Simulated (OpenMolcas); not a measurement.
## CH3F3Si: single-point calculation (part 2 of 2)

CH3F3Si, multiplicity 3, SMILES C[Si](F)(F)F; CASPT2/ANO-RCC-VDZ, DKH2 (OpenMolcas 26.06). The geometry is that of the parent species in another charge or spin state. The geometry comes from this level: PBE0-D4/def2-TZVP.

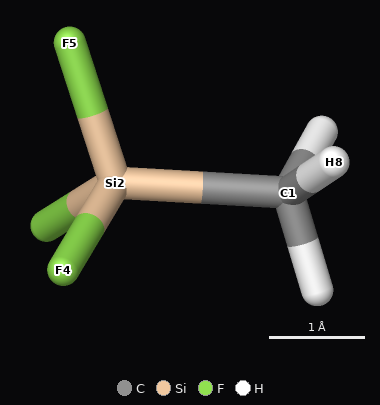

**Figure 1.** The structure (stick view, seen at an oblique angle; atoms are numbered from 1 in the order of the input).

Output, continued
```
          iter iter root      energy       change     param      element    value   shift minimum  type update hh:mm:ss
 Nr of preliminary CI iterations:   1
        1   1    7    1  -627.11826098    0.00E+00   1.49E-01*   5  25 1 -1.42E-01*  0.81   0.00    SX    NO    0:00:00
        2   1    7    1  -627.27520161   -1.57E-01* -1.42E-01*  13  25 1 -9.46E-02*  0.60   0.00    SX    NO    0:00:00
        3   1    8    1  -627.37732044   -1.02E-01* -1.24E-01*  26  27 1  8.09E-02*  0.46   0.00    SX    NO    0:00:00
        4   1    8    1  -627.43683704   -5.95E-02* -1.07E-01*  26  27 1  6.86E-02*  0.41   0.00    SX    NO    0:00:00
        5   1    8    1  -627.46873975   -3.19E-02* -1.11E-01*  26  27 1  5.75E-02*  0.39   2.50    LS   YES    0:00:00
        6   1    8    1  -627.49094752   -2.22E-02* -9.45E-02   26  27 1  4.23E-02*  0.36   2.14    LS   YES    0:00:00
        7   1    8    1  -627.49967491   -8.73E-03*  9.17E-02   26  27 1  2.67E-02*  0.35   1.35    QN   YES    0:00:00
        8   1    8    1  -627.50724000   -7.57E-03*  1.04E-01*  26  34 1 -2.36E-02*  0.35   2.50    LS   YES    0:00:00
        9   1    8    1  -627.51248625   -5.25E-03* -1.10E-01*  26  34 1 -2.83E-02*  0.34   1.82    QN   YES    0:00:00
       10   1    8    1  -627.51883336   -6.35E-03* -8.19E-02   26  34 1 -1.85E-02*  0.33   1.94    LS   YES    0:00:00
       11   1    8    1  -627.52077306   -1.94E-03* -3.00E-02   25  32 1  1.23E-02*  0.33   1.28    QN   YES    0:00:00
       12   1    8    1  -627.52276229   -1.99E-03* -2.53E-02   25  32 1  8.24E-03*  0.33   1.93    LS   YES    0:00:00
       13   1    8    1  -627.52335245   -5.90E-04* -2.15E-02   26  35 1 -6.54E-03*  0.33   1.10    QN   YES    0:00:00
       14   1    7    1  -627.52378115   -4.29E-04* -1.25E-02   26  35 1 -3.39E-03*  0.33   1.60    LS   YES    0:00:00
       15   1    7    1  -627.52385075   -6.96E-05*  2.48E-03   13  35 1  2.49E-03*  0.33   1.03    QN   YES    0:00:00
       16   1    6    1  -627.52388759   -3.68E-05* -2.79E-03   25  34 1 -7.88E-04*  0.33   1.42    QN   YES    0:00:00
       17   1    6    1  -627.52389632   -8.72E-06* -6.20E-04   26  32 1 -2.91E-04*  0.33   1.15    QN   YES    0:00:00
       18   1    6    1  -627.52389703   -7.09E-07* -5.72E-04   26  32 1 -1.64E-04*  0.33   1.51    QN   YES    0:00:00
       19   1    5    1  -627.52389729   -2.61E-07*  2.99E-04   26  32 1 -5.61E-05   0.33   1.38    QN   YES    0:00:00
       20   1    5    1  -627.52389736   -7.66E-08*  1.65E-04   24  25 1 -4.05E-05   0.33   1.49    QN   YES    0:00:00
       21   1    5    1  -627.52389740   -3.32E-08*  1.79E-04   24  25 1 -3.27E-05   0.33   1.59    QN   YES    0:00:00
       22   1    5    1  -627.52389742   -2.08E-08*  2.13E-04   24  25 1 -2.44E-05   0.33   1.77    QN   YES    0:00:00
       23   1    5    1  -627.52389743   -1.69E-08* -1.84E-04   26  32 1  2.09E-05   0.33   1.67    QN   YES    0:00:00
       24   1    5    1  -627.52389745   -1.09E-08* -1.01E-04   17  25 1  1.59E-05   0.33   1.57    QN   YES    0:00:00
       25   1    4    1  -627.52389745   -4.86E-09   2.92E-05   17  25 1  9.73E-06   0.33   1.43    QN   YES    0:00:00
      Convergence after 25 iterations
       26   1    4    1  -627.52389745   -1.32E-09   2.92E-05   17  25 1  3.58E-06   0.33   1.43    QN   YES    0:00:00

      ************************************************************************************************************************
                                                      Wave function printout:
                       occupation of active orbitals, and spin coupling of open shells (u,d: Spin up or down)
      ************************************************************************************************************************

      Note: transformation to natural orbitals
      has been made, which may change the order of the CSFs.

      printout of CI-coefficients larger than  0.05 for root  1
      energy=    -627.523897
      conf/sym  11     Coeff  Weight
             1  uu   1.00000 1.00000

      Natural orbitals and occupation numbers for root  1
      sym 1:   1.000000   1.000000

      ************************************************************************************************************************
      *                                                    Final results                                                     *
      ************************************************************************************************************************

++    Final optimization conditions:
      ------------------------------

      Average CI energy                            -627.52389745
      RASSCF energy for state  1                   -627.52389745
      Super-CI energy                                -0.00000000
      RASSCF energy change                           -0.00000000
      Max change in MO coefficients               4.822E-05
      Max non-diagonal density matrix element     2.918E-05
      Maximum BLB matrix element                  3.580E-06
      (orbital pair  17,  25 in symmetry   1)
      Norm of electronic gradient            1.333E-05
--

      Final state energy(ies):
      ------------------------

::    RASSCF root number  1 Total energy:   -627.52389745
      Von Neumann Entropy (Root   1) =  1.00000

      Mulliken population analysis for root number:  1
      -----------------------------------------------

++    Molecular charges:
      ------------------

      Mulliken charges per centre
      ---------------------------

                C1      SI2     F3      F4      F5      H6      H7      H8
      Total    6.2933 11.9089  9.5282  9.5282  9.5282  1.0710  1.0711  1.0710

      N-E     -0.2933  2.0911 -0.5282 -0.5282 -0.5282 -0.0710 -0.0711 -0.0710

      Total electronic charge=   50.000000

      Total            charge=   -0.000000
--

      Expectation values of various properties for root number:  1
      -----------------------------------------------------------

++    Molecular properties:
      ---------------------

      Charge (e):
                      =   -0.0000
      Dipole Moment (debye):
      Origin of the operator (angstrom)=    0.7419    0.1499   -0.4818
                   X= -3.6723E-01               Y= -7.8725E-02               Z=  2.3824E-01           Total=  4.4477E-01
      Quadrupole Moment (debye*angstrom):
      Origin of the operator (angstrom)=    0.7419    0.1499   -0.4818
                  XX= -4.7947E+01              XY=  1.5866E-01              XZ= -4.7924E-01              YY= -4.8651E+01
                  YZ= -1.0343E-01              ZZ= -4.8374E+01
      In traceless form (debye*angstrom)
                  XX=  5.6517E-01              XY=  2.3799E-01              XZ= -7.1887E-01              YY= -4.9041E-01
                  YZ= -1.5515E-01              ZZ= -7.4760E-02
--

      Mulliken spin population analysis for root number:  1
      ---------------------------------------------------

++    Molecular charges:
      ------------------

      Mulliken spin population per centre
      ---------------------------

                C1      SI2     F3      F4      F5      H6      H7      H8
      Total    0.4125  0.4278  0.0245  0.0246  0.0245  0.3619  0.3621  0.3619

      Total electronic spin=    2.000000
--

      LoProp population analysis for root number:  1
      -----------------------------------------------

++    LoProp analysis:
      ----------------

++    Static properties:
      ------------------

      LoProp Charges per center

                   C1       SI2      F3       F4       F5       H6       H7       H8
      Nuclear      6.0000  14.0000   9.0000   9.0000   9.0000   1.0000   1.0000   1.0000
      Electronic  -6.4346 -12.2609  -9.4750  -9.4750  -9.4750  -0.9598  -0.9598  -0.9598

      Total       -0.4346   1.7391  -0.4750  -0.4750  -0.4750   0.0402   0.0402   0.0402
--

      Natural Bond Order analysis for root number:  1

++    Natural Bond Order analysis
      ---------------------------
      Based on LoProp computed density
      -------------------------------------------------------------------------------------
      Atom A       Atom B       Bond Order
      -------------------------------------------------------------------------------------
      NBO located      0.982 non-bonded electrons on atom C1
      NBO located      1.000 non-bonded electrons on atom SI2
      NBO located      0.994 non-bonded electrons on atom SI2
      NBO located      0.997 non-bonded electrons on atom SI2
      NBO located      0.997 non-bonded electrons on atom SI2
      NBO located      0.997 non-bonded electrons on atom SI2
      NBO located      1.000 non-bonded electrons on atom F3
      NBO located      0.988 non-bonded electrons on atom F3
      NBO located      1.000 non-bonded electrons on atom F4
      NBO located      0.988 non-bonded electrons on atom F4
      NBO located      0.988 non-bonded electrons on atom F4
      NBO located      0.978 non-bonded electrons on atom F5
      NBO located      1.002 non-bonded electrons on atom F5
      NBO located      1.000 non-bonded electrons on atom F5
      The remaining   11.304 electrons are to be considered as diffuse
--

--

      Average orbitals are written to the RASORB file
      Natural orbitals for root   1 are written to the RASORB.1 file
      Spin density orbitals for root   1 are written to the SPDORB.1 file

--- Stop Module: rasscf /rc=_RC_ALL_IS_WELL_ ---
--- Module rasscf spent 1 second ---

--- Start Module: caspt2 ---

                                              &CASPT2

                       available to each process: 1.9 GB of memory, 1 thread

++    Wave function specifications:
      -----------------------------

      Number of closed shell electrons          36
      Number of electrons in active shells       2
      Max number of holes in RAS1 space          0
      Max number of electrons in RAS3 space      0
      Number of inactive orbitals               18
      Number of active orbitals                  2
      Number of secondary orbitals              29
      Spin quantum number                      1.0
      State symmetry                             1
      Number of CSFs                             1
      Number of CASSCF root(s) available         1
      CASPT2 state passed to geometry opt.       1
      A file JOBMIX will be created
      This is a high spin open shell RHF reference function
--

++    Orbital specifications:
      -----------------------

      Symmetry species                           1
                                                 a
      Frozen orbitals                            6
      Inactive orbitals                         18
      Active orbitals                            2
      Secondary orbitals                        29
      Deleted orbitals                           0
      Number of basis functions                 55
--

++    CASPT2 specifications:
      ----------------------

      Type of calculation                        SS-CASPT2
      Fock operator                              state-specific
      IPEA shift                                 0.25
      Real shift                                 0.00
      Imaginary shift                            0.20
      The input orbitals will be transformed to quasi-canonical
--

--------------------------------------------------------------------------------
 Estimated memory requirements:
  POLY3 :                   250042
  RHS:                      408374
  SIGMA :                   398770
  PRPCTL:                        0
 Available workspace:    232489668

++ CASPT2 computation for group   1

********************************************************************************
 Multi-State initialization phase begins for group   1
--------------------------------------------------------------------------------
********************************************************************************
 Compute H0 matrices for state    1
--------------------------------------------------------------------------------
--------------------------------------------------------------------------------
 H0 matrices have been computed.

********************************************************************************
  CASPT2 EQUATION SOLUTION
--------------------------------------------------------------------------------

  Total nr of CASPT2 parameters:
   Before reduction:      192500
   After  reduction:      188834

 Variance of |WF0>:       1.7135377220

 The contributions to the second order correlation energy in atomic units.
-----------------------------------------------------------------------------------------------------------------------------
  IT.      VJTU        VJTI        ATVX        AIVX        VJAI        BVAT        BJAT        BJAI        TOTAL       RNORM
-----------------------------------------------------------------------------------------------------------------------------
   1     0.000000   -0.000143    0.000000   -0.006188   -0.031187   -0.001887   -0.038940   -0.429905   -0.508250    0.000356
   2     0.000000   -0.000143    0.000000   -0.006198   -0.031195   -0.001889   -0.038953   -0.429914   -0.508291    0.000017
   3     0.000000   -0.000143    0.000000   -0.006198   -0.031195   -0.001889   -0.038953   -0.429913   -0.508291    0.000001
-----------------------------------------------------------------------------------------------------------------------------

  FINAL CASPT2 RESULT:

      Reference energy:        -627.5238974513
      E2 (Non-variational):      -0.5082908546
      Shift correction:          -0.0027140821
      E2 (Variational):          -0.5110049366
      Total energy:            -628.0349023879
      Residual norm:              0.0000000431
      Reference weight:           0.85265

      Contributions to the CASPT2 correlation energy
      Active & Virtual Only:         -0.0018887527
      One Inactive Excited:          -0.0451511484
      Two Inactive Excited:          -0.4612509534

++ Denominators, etc.
--------------------------------------------------------------------------------------------------------------
 Report on small energy denominators, large coefficients, and large energy contributions.
CASE  SYMM ACTIVE-MIX  NON-ACTIVE INDICES          DENOMINATOR     RHS VALUE       COEFFICIENT     CONTRIBUTION
--

   (Skipping property calculation,
    use PROP keyword to activate)
--

  Total CASPT2 energies:
::    CASPT2 Root  1     Total energy:   -628.03490239

  A NEW JOBIPH FILE NAMED 'JOBMIX' IS PREPARED.
********************************************************************************
--- Stop Module: caspt2 /rc=_RC_ALL_IS_WELL_ ---

.##################.
.# Happy landing! #.
.##################.

    Timing: Wall=2.83 User=2.21 System=0.47
```

This output came from the following input.

Input file
```
&GATEWAY
 Coord
 8
 angstrom
 C       -0.805300      -0.182700       0.524000
 Si       0.702800       0.141500      -0.456400
 F        1.973400      -0.547200       0.179200
 F        0.569400      -0.403000      -1.932400
 F        1.014000       1.686000      -0.557800
 H       -1.002200      -1.255200       0.579500
 H       -0.690300       0.199900       1.540100
 H       -1.669800       0.303700       0.067900
 Basis=ANO-RCC-VDZ
 Group=NoSym
 RICD

&SEWARD

&RASSCF
 FileOrb=$CurrDir/step2.RasOrb
 Spin=3
 Nactel=2 0 0
 Inactive=24
 Ras2=2
 OrbListing=Nothing

&CASPT2
 Imaginary=0.2
```

Run as:
```bash
export MOLCAS_MEM=1860
pymolcas step4.inp > step4.log
```

Results in brief

- outcome: converged
- total energy: −628.034902 hartree
- CASSCF energy: −627.523897 hartree
- basis functions: 55
- hardware: 1 thread of Intel Xeon (Granite Rapids), 16 GiB of memory available, shared host
- wall time: 3.3 s
- peak memory: 0.082 GiB
